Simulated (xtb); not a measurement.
# Frequency calculation of CH$_{5}$ClGeSe

System: CH$_{5}$ClGeSe, SMILES [CH3][GeH]([Cl])[SeH].
Method: GFN1-xTB (xtb 6.7.1).

The geometry was optimised with GFN1-xTB.

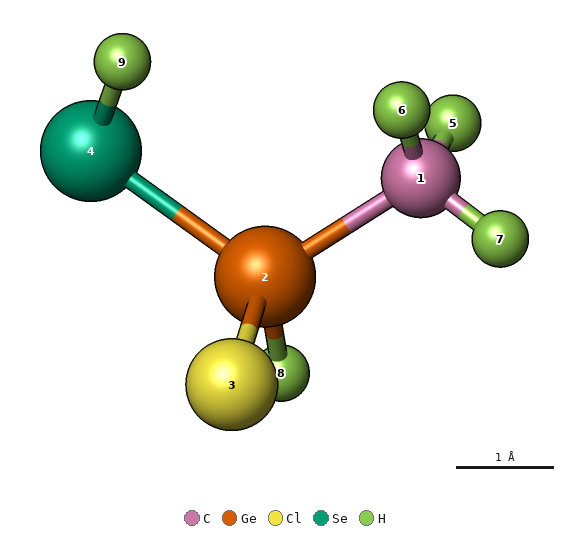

**Figure 1.** The input geometry (ball-and-stick view, seen on its broad side; atoms are numbered from 1 in the order of the input). Sticks mark near contacts.

## Key numbers

```csv
quantity,value
outcome,converged
electrons treated,26
total energy,−14.171940 hartree
dispersion energy,−0.003733 hartree
basis functions,44
HOMO,−11.17 eV
LUMO,−5.31 eV
zero-point energy,0.052762 hartree
dipole moment,2.94 D
"wavenumbers, lowest and highest",65i and 3049 cm⁻¹
hardware,"1 thread of Intel Xeon @ 2.70GHz, 189 GiB of memory available, shared host"
wall time,0.57 s
peak memory,0.072 GiB
```

## Notes

Settings chosen away from the usual ones: method = gfn1-xtb; task = frequencies; x = {"hess_step": 0.001}; geo = {"prev": "A"}.

## Input file (coord)
```
$coord
      0.007861260678      1.138900140789     -2.025370665851  c
      0.504065546483     -1.485457014785      0.522660451549  ge
      4.162083994966     -0.604239928349      2.175244844795  cl
     -2.487578778674     -1.438213861669      3.613817754428  se
     -1.725319951783      0.861318270343     -3.102495659627  h
     -0.127443129845      2.974145461242     -1.092186110989  h
      1.570343512303      1.238904447305     -3.361482625007  h
      0.741112791556     -4.048416968570     -0.547378069259  h
     -2.477506538429      1.275773003996      3.784516715266  h
$end
```

## File input.inp
```
$hess
   step=0.001
$end
```

Launched with:
```bash
xtb coord --gfn 1 -I input.inp --hess > out.txt
```

## Output
```
* xtb version 6.7.1
   ID    Z sym.   atoms
    1    6 c      1
    2   32 ge     2
    3   17 cl     3
    4   34 se     4
    5    1 h      5-9

           -------------------------------------------------
          |                Calculation Setup                |
           -------------------------------------------------

          program call               : xtb coord --gfn 1 -I input.inp --hess
          coordinate file            : coord
          omp threads                :                     1

           -------------------------------------------------
          |                 G F N 1 - x T B                 |
           -------------------------------------------------

      * Hamiltonian:
        H0-scaling (s, p, d)           1.850000    2.250000    2.000000
        zeta-weighting                 0.000000
      * Dispersion:
        s8                             2.400000
        a1                             0.630000
        a2                             5.000000
        s9                             0.000000
      * Repulsion:
        kExp                           1.500000
        rExp                           1.000000
      * Coulomb:
        alpha                          2.000000
        third order                    atomic
        anisotropic                    false
      * Halogen bond correction:
        rad-scale                      1.300000
        damping                        0.440000

          ...................................................
          :                      SETUP                      :
          :.................................................:
          :  # basis functions                  44          :
          :  # atomic orbitals                  41          :
          :  # shells                           21          :
          :  # electrons                        26          :
          :  # halogen bonds                     0          :
          :  max. iterations                   250          :
          :  Hamiltonian                  GFN1-xTB          :
          :  restarted?                      false          :
          :  GBSA solvation                  false          :
          :  PC potential                    false          :
          :  electronic temp.          300.0000000     K    :
          :  accuracy                    1.0000000          :
          :  -> integral cutoff          0.2500000E+02      :
          :  -> integral neglect         0.1000000E-07      :
          :  -> SCF convergence          0.1000000E-05 Eh   :
          :  -> wf. convergence          0.2000000E-04 e    :
          :  Broyden damping             0.4000000          :
          :  net charge                          0          :
          :  unpaired electrons                  0          :
          ...................................................

 iter      E             dE          RMSdq      gap      omega  full diag
   1    -14.2203094 -0.142203E+02  0.593E+00    5.30       0.0  T
   2    -14.2481156 -0.278062E-01  0.346E+00    5.98       1.0  T
   3    -14.2187115  0.294041E-01  0.164E+00    5.56       1.0  T
   4    -14.2239958 -0.528432E-02  0.106E+00    6.01       1.0  T
   5    -14.2525161 -0.285202E-01  0.124E-01    5.87       1.0  T
   6    -14.2526469 -0.130797E-03  0.214E-02    5.86       1.6  T
   7    -14.2526469 -0.448344E-07  0.746E-03    5.86       4.5  T
   8    -14.2526477 -0.742576E-06  0.130E-03    5.86      25.6  T
   9    -14.2526477  0.474791E-08  0.954E-04    5.86      35.0  T
  10    -14.2526477 -0.139560E-07  0.125E-04    5.86     267.0  T
  11    -14.2526477 -0.219218E-09  0.229E-05    5.86    1456.9  T

   *** convergence criteria satisfied after 11 iterations ***

         #    Occupation            Energy/Eh            Energy/eV
      -------------------------------------------------------------
         1        2.0000           -0.8882903             -24.1716
       ...           ...                  ...                  ...
         7        2.0000           -0.5138269             -13.9819
         8        2.0000           -0.4807223             -13.0811
         9        2.0000           -0.4773127             -12.9883
        10        2.0000           -0.4732881             -12.8788
        11        2.0000           -0.4471084             -12.1664
        12        2.0000           -0.4331963             -11.7879
        13        2.0000           -0.4103261             -11.1655 (HOMO)
        14                         -0.1950575              -5.3078 (LUMO)
        15                         -0.1734514              -4.7199
        16                         -0.1464511              -3.9851
        17                         -0.1412324              -3.8431
        18                         -0.1293019              -3.5185
       ...                                ...                  ...
        41                          0.8034280              21.8624
      -------------------------------------------------------------
                  HL-Gap            0.2152687 Eh            5.8578 eV
             Fermi-level           -0.3026918 Eh           -8.2367 eV

 SCC (total)                   0 d,  0 h,  0 min,  0.011 sec
 SCC setup                      ...        0 min,  0.000 sec (  0.814%)
 Dispersion                     ...        0 min,  0.000 sec (  0.286%)
 classical contributions        ...        0 min,  0.000 sec (  0.119%)
 integral evaluation            ...        0 min,  0.003 sec ( 25.743%)
 iterations                     ...        0 min,  0.003 sec ( 30.323%)
 molecular gradient             ...        0 min,  0.005 sec ( 41.357%)
 printout                       ...        0 min,  0.000 sec (  1.283%)

         :::::::::::::::::::::::::::::::::::::::::::::::::::::
         ::                     SUMMARY                     ::
         :::::::::::::::::::::::::::::::::::::::::::::::::::::
         :: total energy             -14.171940409988 Eh    ::
         :: gradient norm              0.000103411034 Eh/a0 ::
         :: HOMO-LUMO gap              5.857758511087 eV    ::
         ::.................................................::
         :: SCC energy               -14.252647674133 Eh    ::
         :: -> electrostatic           0.009268311430 Eh    ::
         :: repulsion energy           0.084439961055 Eh    ::
         :: dispersion energy         -0.003732696910 Eh    ::
         :: halogen bond corr.         0.000000000000 Eh    ::
         :: add. restraining           0.000000000000 Eh    ::
         :: total charge              -0.000000000000 e     ::
         :::::::::::::::::::::::::::::::::::::::::::::::::::::

           -------------------------------------------------
          |                Numerical Hessian                |
           -------------------------------------------------
step length          :   0.00100
SCC accuracy         :   0.30000
Hessian scale factor :   1.00000
frozen atoms in %    :   0.00000    0
RMS gradient         :   0.00010
estimated CPU  time      0.01 min

writing file <hessian>.

 projected vibrational frequencies (cm⁻¹)
eigval :       -0.00    -0.00    -0.00    -0.00     0.00     0.00
eigval :      -64.95   114.70   125.18   142.82   162.42   315.89
eigval :      359.33   566.29   599.50   654.69   729.71   759.09
eigval :      801.62  1284.27  1427.95  1431.68  2265.14  2344.32
eigval :     2994.13  3032.06  3048.99
           -------------------------------------------------
          |                Property Printout                |
           -------------------------------------------------

    * Orbital Energies and Occupations

         #    Occupation            Energy/Eh            Energy/eV
      -------------------------------------------------------------
         1        2.0000           -0.8882902             -24.1716
         2        2.0000           -0.8865431             -24.1241
         3        2.0000           -0.6292933             -17.1239
         4        2.0000           -0.5942038             -16.1691
         5        2.0000           -0.5229644             -14.2306
         6        2.0000           -0.5187475             -14.1158
         7        2.0000           -0.5138269             -13.9819
         8        2.0000           -0.4807224             -13.0811
         9        2.0000           -0.4773127             -12.9883
        10        2.0000           -0.4732881             -12.8788
        11        2.0000           -0.4471084             -12.1664
        12        2.0000           -0.4331963             -11.7879
        13        2.0000           -0.4103261             -11.1655 (HOMO)
        14                         -0.1950575              -5.3078 (LUMO)
        15                         -0.1734515              -4.7199
        16                         -0.1464512              -3.9851
        17                         -0.1412325              -3.8431
        18                         -0.1293020              -3.5185
        19                         -0.1164929              -3.1699
        20                         -0.1083110              -2.9473
        21                         -0.0757831              -2.0622
        22                         -0.0741357              -2.0173
        23                         -0.0657112              -1.7881
        24                         -0.0564423              -1.5359
       ...                                ...                  ...
        41                          0.8034280              21.8624
      -------------------------------------------------------------
                  HL-Gap            0.2152686 Eh            5.8578 eV
             Fermi-level           -0.3026918 Eh           -8.2367 eV

  Mulliken/CM5 charges         n(s)   n(p)   n(d)
     1c    -0.17296 -0.30603   1.045  3.128  0.000
     2ge    0.24624  0.11733   1.320  1.822  0.612
     3cl   -0.19782 -0.18755   1.936  5.273 -0.011
     4se   -0.01362 -0.04717   1.943  4.111 -0.041
     5h     0.03938  0.09192   0.961  0.000  0.000
     6h     0.04091  0.09399   0.959  0.000  0.000
     7h     0.04773  0.10046   0.952  0.000  0.000
     8h    -0.05954  0.01129   1.060  0.000  0.000
     9h     0.06968  0.12576   0.930  0.000  0.000

Wiberg/Mayer (AO) data.
largest (>0.10) Wiberg bond orders for each atom

 ---------------------------------------------------------------------------
     #   Z sym  total        # sym  WBO       # sym  WBO       # sym  WBO
 ---------------------------------------------------------------------------
     1   6 c    3.977 --     2 ge   0.975     5 h    0.965     7 h    0.965
                             6 h    0.957
     2  32 ge   4.430 --     4 se   1.239     3 cl   1.178     1 c    0.975
                             8 h    0.913
     3  17 cl   1.296 --     2 ge   1.178
     4  34 se   2.315 --     2 ge   1.239     9 h    0.946
     5   1 h    1.002 --     1 c    0.965
     6   1 h    1.003 --     1 c    0.957
     7   1 h    1.002 --     1 c    0.965
     8   1 h    0.999 --     2 ge   0.913
     9   1 h    1.001 --     4 se   0.946
 ---------------------------------------------------------------------------

Topologies differ in total number of bonds
Writing topology from bond orders to xtbtopo.mol

 dipole moment from electron density (au)
     X       Y       Z
  -0.9951   0.1683  -0.5691  total (Debye):    2.945

           -------------------------------------------------
          |               Frequency Printout                |
           -------------------------------------------------
 projected vibrational frequencies (cm⁻¹)
eigval :       -0.00    -0.00    -0.00    -0.00     0.00     0.00
eigval :      -64.95   114.70   125.18   142.82   162.42   315.89
eigval :      359.33   566.29   599.50   654.69   729.71   759.09
eigval :      801.62  1284.27  1427.95  1431.68  2265.14  2344.32
eigval :     2994.13  3032.06  3048.99
 reduced masses (amu)
   1: 43.68   2: 61.33   3: 71.18   4: 60.11   5: 47.05   6: 43.04   7:  2.35   8:  4.26
   9: 48.61  10: 33.65  11: 25.67  12: 71.91  13: 48.45  14:  2.65  15: 20.48  16:  2.85
Molecule has no symmetry elements
It seems to be the C1 point group
  17:  2.42  18:  3.75  19:  3.48  20:  3.01  21:  1.60  22:  1.59  23:  1.88  24:  1.98
  25:  1.41  26:  1.88  27:  1.99
 IR intensities (km·mol⁻¹)
   1:  0.60   2:  0.22   3:  0.18   4:  0.24   5:  0.29   6:  1.12   7:  7.03   8:  0.28
   9:  6.20  10:  5.48  11:  6.15  12: 15.94  13:122.56  14: 36.90  15: 60.63  16: 80.49
  17: 82.22  18:136.55  19:145.94  20: 25.72  21:  3.30  22:  5.98  23:351.13  24:311.44
  25: 22.08  26: 24.12  27: 20.64
 Raman intensities (Ä⁴*amu⁻¹)
   1:  0.00   2:  0.00   3:  0.00   4:  0.00   5:  0.00   6:  0.00   7:  0.00   8:  0.00
   9:  0.00  10:  0.00  11:  0.00  12:  0.00  13:  0.00  14:  0.00  15:  0.00  16:  0.00
  17:  0.00  18:  0.00  19:  0.00  20:  0.00  21:  0.00  22:  0.00  23:  0.00  24:  0.00
  25:  0.00  26:  0.00  27:  0.00
 output can be read by thermo (or use thermo option).
 writing <g98.out> molden fake output.
 recommended (thermochemical) frequency scaling factor: 1.0
           -------------------------------------------------
          |             Thermodynamic Functions             |
           -------------------------------------------------

c1  symmetry found (for desy threshold:  0.10E+00) used in thermo

          ...................................................
          :                      SETUP                      :
          :.................................................:
          :  # frequencies                          20      :
          :  # imaginary freq.                       1      :
          :  linear?                             false      :
          :  only rotor calc.                    false      :
          :  symmetry                               c1      :
          :  rotational number                       1      :
          :  scaling factor                  1.0000000      :
          :  rotor cutoff                   50.0000000 cm⁻¹ :
          :  imag. cutoff                  -20.0000000 cm⁻¹ :
          :.................................................:

    mode    ω/cm⁻¹     T·S(HO)/kcal·mol⁻¹    T·S(FR)/kcal·mol⁻¹   T·S(vib)
   ------------------------------------------------------------------------
       1    114.70    -0.95046 ( 96.51%)    -0.81047 (  3.49%)    -0.94558
       2    125.18    -0.90007 ( 97.52%)    -0.78457 (  2.48%)    -0.89720
       3    142.82    -0.82461 ( 98.52%)    -0.74553 (  1.48%)    -0.82344
       4    162.42    -0.75176 ( 99.11%)    -0.70744 (  0.89%)    -0.75137
   ------------------------------------------------------------------------

   temp. (K)  partition function   enthalpy   heat capacity  entropy
                                   cal/mol     cal/K/mol   cal/K/mol   J/K/mol
 298.15  VIB   38.2                 2630.434     16.338     16.030
         ROT  0.427E+06              888.752      2.981     28.743
         INT  0.163E+08             3519.187     19.319     44.773
         TR   0.282E+28             1481.254      4.968     41.825
         TOT                        5000.4407    24.2871    86.5988   362.3295

       T/K    H(0)-H(T)+PV         H(T)/Eh          T*S/Eh         G(T)/Eh
   ------------------------------------------------------------------------
    298.15    0.796871E-02    0.607305E-01    0.411459E-01    0.195846E-01
   ------------------------------------------------------------------------

         :::::::::::::::::::::::::::::::::::::::::::::::::::::
         ::                  THERMODYNAMIC                  ::
         :::::::::::::::::::::::::::::::::::::::::::::::::::::
         :: total free energy         -14.152355770439 Eh   ::
         ::.................................................::
         :: total energy              -14.171940409997 Eh   ::
         :: zero point energy           0.052761831665 Eh   ::
         :: G(RRHO) w/o ZPVE           -0.033177192108 Eh   ::
         :: G(RRHO) contrib.            0.019584639557 Eh   ::
         :::::::::::::::::::::::::::::::::::::::::::::::::::::
imag cut-off (cm-1) :    5.00
 found            1  significant imaginary frequency
 writing imag mode distorted coords to xtbhess.coord
 for further optimization.

           -------------------------------------------------
          | TOTAL ENERGY              -14.171940409997 Eh   |
          | TOTAL ENTHALPY            -14.111209868847 Eh   |
          | TOTAL FREE ENERGY         -14.152355770439 Eh   |
          | GRADIENT NORM               0.000103398329 Eh/α |
          | HOMO-LUMO GAP               5.857756087802 eV   |
           -------------------------------------------------

------------------------------------------------------------------------
------------------------------------------------------------------------
 total:
 *  cpu-time:     0 d,  0 h,  0 min,  0.548 sec
 * ratio c/w:     1.000 speedup
 SCF:
 *  cpu-time:     0 d,  0 h,  0 min,  0.011 sec
 * ratio c/w:     1.000 speedup
 analytical hessian:
 *  cpu-time:     0 d,  0 h,  0 min,  0.528 sec
 * ratio c/w:     1.000 speedup
```

## File vibspectrum
```
$vibrational spectrum
#  mode     symmetry     wave number   IR intensity    selection rules
#                         cm**(-1)      (km*mol⁻¹)        IR
     1                      -0.00         0.00000          -
     2                      -0.00         0.00000          -
     3                      -0.00         0.00000          -
     4                      -0.00         0.00000          -
     5                       0.00         0.00000          -
     6                       0.00         0.00000          -
     7        a            -64.95         7.03392         YES
     8        a            114.70         0.27929         YES
     9        a            125.18         6.20345         YES
    10        a            142.82         5.48240         YES
    11        a            162.42         6.14651         YES
    12        a            315.89        15.94010         YES
    13        a            359.33       122.55895         YES
    14        a            566.29        36.90290         YES
    15        a            599.50        60.63303         YES
    16        a            654.69        80.49234         YES
    17        a            729.71        82.21648         YES
    18        a            759.09       136.54747         YES
    19        a            801.62       145.93651         YES
    20        a           1284.27        25.71634         YES
    21        a           1427.95         3.29891         YES
    22        a           1431.68         5.97926         YES
    23        a           2265.14       351.12656         YES
    24        a           2344.32       311.44407         YES
    25        a           2994.13        22.07949         YES
    26        a           3032.06        24.11606         YES
    27        a           3048.99        20.64153         YES
$end
```

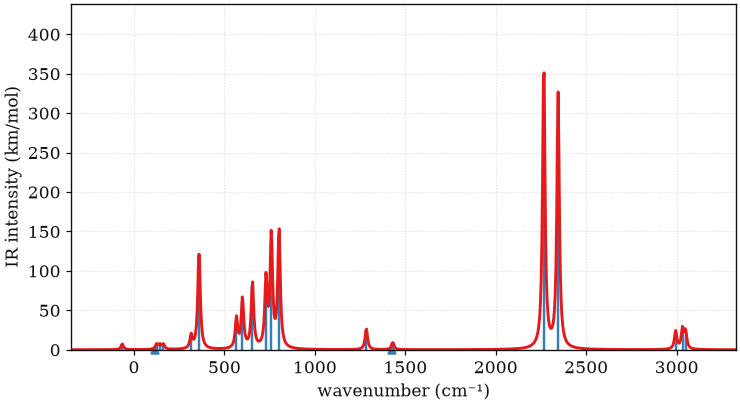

**Figure 2.** Harmonic infrared spectrum, unscaled: sticks (degenerate modes added up, dark ones marked on the axis) with a Lorentzian envelope of 16 cm⁻¹ full width, scaled to the tallest stick; imaginary modes are drawn at negative wavenumbers. 21 modes from 65i to 3049 cm⁻¹, 1 imaginary beyond 8i (65i cm⁻¹): not a clean minimum; so soft a mode can be a shallow saddle, an incomplete relaxation or noise of the force constants. The strongest line is at 2265 cm⁻¹ (351 km/mol).
